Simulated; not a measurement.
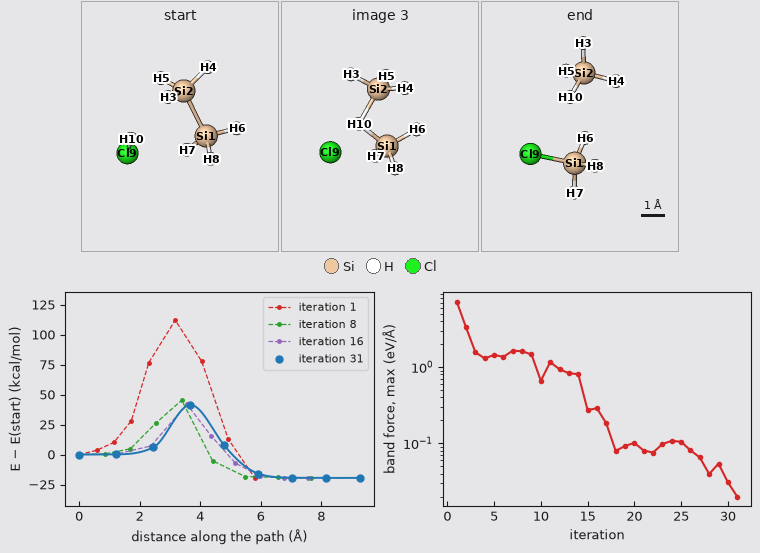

A nudged-elastic-band calculation for Si₂H₇Cl, made up at the start of Si2H6 and HCl. Images are numbered from 0 (start) to 8 (end). The plot follows the band through its iterations. A ball-and-stick model, seen at a tilt.

The calculation used an electronic-structure code, RKS B3LYP-D4/def2-SVP. Run with 7 movable images; climbing image; force threshold 0.03 eV/Å; iteration limit 60; starting path through a guess of the saddle point.

**Did the band converge, and can the barrier be trusted?**

The result is final at these settings. The band converged in 31 iterations. The largest component of the band force went from 7.2 to 0.02 eV/Å. The climbing image converged on the top of the path. Its vibrational analysis gives one imaginary mode (888i cm⁻¹), as a transition state must have. The first iteration put the highest image at 112.1 kcal/mol. The highest point, image 3, lies 41.4 kcal/mol above the start and 60.9 kcal/mol above the end; the end is at −19.5 kcal/mol relative to the start.

Limits of the set-up: the start holds two separate molecules, 2.4 Å apart at their closest, whose relative position is a soft coordinate.

The run took 2.4 min on 2 threads of AMD EPYC 9R45 96-Core Processor (Zen 5) (shared host), peak memory 0.21 GiB.
